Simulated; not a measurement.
# CdF2 monolayer (1T): phonons and vibrational spectra, part 3 of 3

Aim: the vibrations of CdF2 monolayer (1T), their spectra, and whether the structure is stable.

DFT PBE, scalar-relativistic, plane waves, PAW.

So far. Step 4 (Tight relaxation): The largest force component left is 0.014 meV/Å, within the tolerances set. Step 5 (Linear response at the zone centre): Before it was imposed, the acoustic sum rule was missed by 1.1e-4 eV/Å² and the charge sum rule by 2.1e-5 e. Small misses are needed for a sound result but don't prove that mesh and cutoff are converged. The lowest optical mode is real, 228 cm⁻¹.

**6. Phonons on a q mesh (continued)**

The phonon density of states has structure finer than the step of the table below, so its rows give means over 20 cm⁻¹, whole bins alone (the curve runs from 2.5 to 362 cm⁻¹). Peaks (cm⁻¹: height): 47.5: 0.0810, 142.5: 0.0417, 217.5: 0.0712, 232.5: 0.0650, 252.5: 0.0456, 302.5: 0.0847, 357.5: 0.105.

Tetrahedra on a 24×24×1 mesh, mean over bins of 5 cm-1. Interpolated from a 6×6×1 q mesh. Phonon density of states against wavenumber; means over each step:

| wavenumber (cm⁻¹) | phonon density of states (1/cm⁻¹/cell) |
| --- | --- |
| 20 | 0.0138 |
| 40 | 0.0364 |
| 60 | 0.0139 |
| 80 | 0.0159 |
| 100 | 0.0194 |
| 120 | 0.0175 |
| 140 | 0.0276 |
| 160 | 0.00169 |
| 180 | 0.00410 |
| 200 | 0.0301 |
| 220 | 0.0541 |
| 240 | 0.0402 |
| 260 | 0.0212 |
| 280 | 0.0288 |
| 300 | 0.0647 |
| 320 | 0.00799 |
| 340 | 0.00591 |

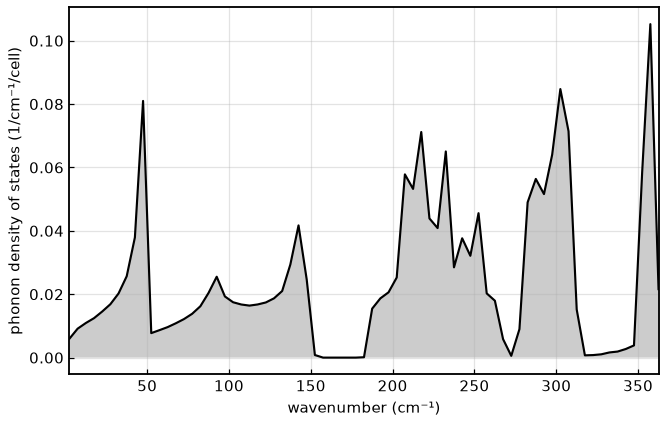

Phonon density of states against wavenumber.

The partial phonon density of states has structure finer than the step of the table below, so its rows give means over 25 cm⁻¹, whole bins alone (the curve runs from -10 to 390 cm⁻¹). Peaks (cm⁻¹: height): Cd 47.8: 0.0570, 140.8: 0.0239, 251.4: 0.00868, 301.7: 0.009; F 143.3: 0.0117, 218.7: 0.0577, 304.2: 0.0735, 354.4: 0.0816.

Phonopy on the run's constants, 19x19x1 mesh, Gaussian sigma 2.9 cm-1. Interpolated from a 6×6×1 q mesh. The partial phonon density of states by wavenumber; means over each step; values in 1/cm⁻¹/cell:

| wavenumber (cm⁻¹) | Cd | F |
| --- | --- | --- |
| 25 | 0.0130 | 0.00348 |
| 50 | 0.0264 | 0.00412 |
| 75 | 0.0109 | 0.00276 |
| 100 | 0.0161 | 0.00340 |
| 125 | 0.0146 | 0.00472 |
| 150 | 0.0109 | 0.00532 |
| 175 | 3.0e-5 | 0.00174 |
| 200 | 0.00158 | 0.0298 |
| 225 | 0.00524 | 0.0470 |
| 250 | 0.00572 | 0.0255 |
| 275 | 0.00246 | 0.0189 |
| 300 | 0.00677 | 0.0551 |
| 325 | 3.7e-4 | 0.00246 |
| 350 | 0.00174 | 0.0292 |
| 375 | 9.7e-4 | 0.00560 |

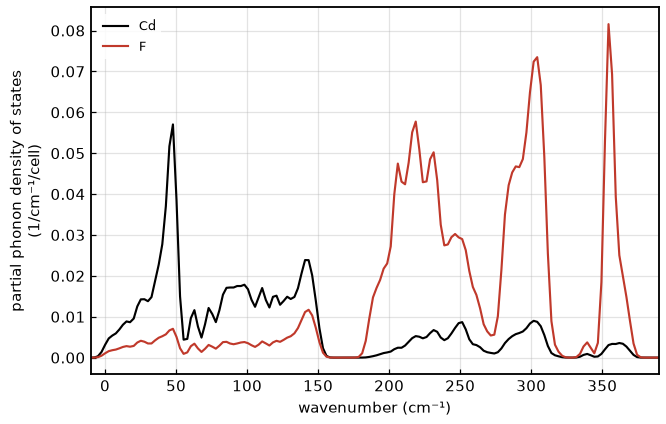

Partial phonon density of states against wavenumber.

Harmonic thermodynamic functions per atom, from the density of states. Interpolated from a 6×6×1 q mesh. Thermodynamic functions, by row:

| T (K) | F_vib (meV/atom) | S (J/mol-atom/K) | C_V (J/mol-atom/K) |
| --- | --- | --- | --- |
| 0 | 38.58 | 0 | 0 |
| 100 | 33.26 | 11.29 | 12.87 |
| 200 | 15.27 | 22.95 | 20.21 |
| 300 | -13.26 | 31.67 | 22.6 |
| 400 | -49.67 | 38.32 | 23.57 |
| 500 | -92.24 | 43.64 | 24.04 |
| 600 | -139.8 | 48.05 | 24.3 |
| 700 | -191.6 | 51.81 | 24.47 |
| 800 | -247 | 55.08 | 24.57 |
| 900 | -305.6 | 57.98 | 24.65 |
| 1000 | -367.1 | 60.58 | 24.7 |

Symmetry leaves 7 wavevectors to solve. The lowest mode among them, the acoustic zeros apart, lies at q = (0, 0.167, 0) and is real, 13.4 cm⁻¹.

**7. Another isotope**

An isotope changes the mass and not the force constants, so no new electronic calculation is needed; the shifts show which modes move this element.

The same force constants with the mass of Cd changed from 112.414 to 115.905 u (phonopy, no LO-TO term). Both lists are sorted by frequency; levels can cross, so a row need not hold one and the same mode. Modes under 3 cm⁻¹ are left out. Isotope shifts, by row:

| q | rank | natural mass (cm⁻¹) | changed mass (cm⁻¹) |
| --- | --- | --- | --- |
| 0 0 0 | 4 | 228.4 | 228.4 |
| 0 0 0 | 5 | 228.4 | 228.4 |
| 0 0 0 | 6 | 252.5 | 251.5 |
| 0 0 0 | 7 | 252.5 | 251.5 |
| 0 0 0 | 8 | 287.4 | 287.4 |
| 0 0 0 | 9 | 303.9 | 302.7 |
| 0 0.1667 0 | 1 | 13.4 | 13.24 |
| 0 0.1667 0 | 2 | 42.71 | 42.21 |
| 0 0.1667 0 | 3 | 75.19 | 74.34 |
| 0 0.1667 0 | 4 | 211.9 | 211.7 |
| 0 0.1667 0 | 5 | 234.1 | 233.7 |
| 0 0.1667 0 | 6 | 271.2 | 270.5 |
| 0 0.1667 0 | 7 | 274.3 | 273.7 |
| 0 0.1667 0 | 8 | 284.6 | 284.3 |
| 0 0.1667 0 | 9 | 355 | 354 |
| 0 0.3333 0 | 1 | 37.23 | 36.76 |
| 0 0.3333 0 | 2 | 76.78 | 75.82 |
| 0 0.3333 0 | 3 | 130.7 | 129.2 |
| 0 0.3333 0 | 4 | 193.3 | 193.1 |
| 0 0.3333 0 | 5 | 228.3 | 227.7 |
| 0 0.3333 0 | 6 | 255.5 | 255 |
| 0 0.3333 0 | 7 | 292.2 | 291.7 |
| 0 0.3333 0 | 8 | 295.7 | 295.4 |
| 0 0.3333 0 | 9 | 359.7 | 359.2 |
| 0 -0.5 0 | 1 | 48.56 | 47.89 |
| 0 -0.5 0 | 2 | 90.96 | 89.75 |
| 0 -0.5 0 | 3 | 150.5 | 148.9 |
| 0 -0.5 0 | 4 | 185 | 185 |
| 0 -0.5 0 | 5 | 218.6 | 218.6 |
| 0 -0.5 0 | 6 | 252.6 | 251.4 |
| 0 -0.5 0 | 7 | 300.4 | 299.8 |
| 0 -0.5 0 | 8 | 305.1 | 304.6 |
| 0 -0.5 0 | 9 | 355.2 | 355.2 |

A mode of this element alone would shift by -1.52 %. The highest zone-centre frequency without the field goes from 303.9 to 302.7 cm⁻¹ (-0.4 %). The product of the frequency ratios over all optical modes at Γ is 0.989; the product rule, (m/m′)^(3k/2) (M′/M)^(3/2) with k = 1 such atoms and M the mass of the cell, gives 0.989.

**8. Outcome**

```json
{"space group after relaxation (within 0.01 Å)": "P-3m1", "area per atom": "3.65 Å²", "gap on the k-mesh": "3.87 eV", "highest optical mode at the zone centre (no LO-TO term)": "304 cm⁻¹", "lowest optical zone-centre mode": "228 cm⁻¹", "largest Born charge (third of the trace)": "1.96 e", "lowest mode on the q mesh (acoustic modes at Γ apart)": "13.4 cm⁻¹", "highest frequency on the path or at a solved wavevector": "361 cm⁻¹", "zero-point energy per atom": "38.6 meV", "heat capacity at 300 K": "22.6 J/(mol atoms K)", "vibrational entropy at 300 K": "31.7 J/(mol atoms K)", "imaginary modes on the 6×6×1 q mesh": "none"}
```

In words: The structure is a minimum as far as tested: no mode is imaginary at the 7 irreducible wavevectors of the 6×6×1 mesh, and the softest away from the acoustic zeros lies at 13 cm⁻¹. Without the field, the optical modes at Γ span 228 to 304 cm⁻¹. The highest mode in this list at Γ, 303.9 cm⁻¹, is mostly motion of F (75 % of the kinetic energy). The strongest infrared line is at 252 cm⁻¹. Averaged over orientations, the strongest Raman line at 532 nm and 300 K is at 287 cm⁻¹. On the path and the mesh, the widest gap between branches runs from 150 to 185 cm⁻¹. In a sheet or slab the interpolated bending branch near Γ is rough, since the rotational sum rule isn't imposed. Dielectric tensors refer to the cell with its vacuum. The starting cell was built on a prototype and not taken from a measurement. These are harmonic frequencies at zero temperature: anharmonic shifts, linewidths and thermal expansion are left out.

Wall times in the study that this comes from, which may hold more runs than are used here (PBE, CdF2, 3 atoms, cutoff 420 eV), all on 8 threads of Arm Neoverse V1, shared host:

| run | k-mesh | q-mesh | runs | wall time |
| --- | --- | --- | --- | --- |
| SCF | 6×6×1 | – | 1 | 0.65 s |
| cell relaxation | 9×9×1 | – | 2 | 2.4 to 10 s each |
| cell relaxation | 12×12×1 | – | 1 | 4.1 s |
| DFPT phonons and Raman tensors | 12×12×1 | – | 1 | 2.5 min |
| DFPT phonons | 12×12×1 | 6×6×1 | 1 | 5.8 min |

[Logs are printed without paths, hosts, clocks, repeated set-up lines and the standing remarks that a program may print on its own settings, such as how far it seeks lower states.]

[Hosts, paths, dates, database ids (printed as entryN), source tags and the programs' standing remarks are cut or masked in the printed files.]
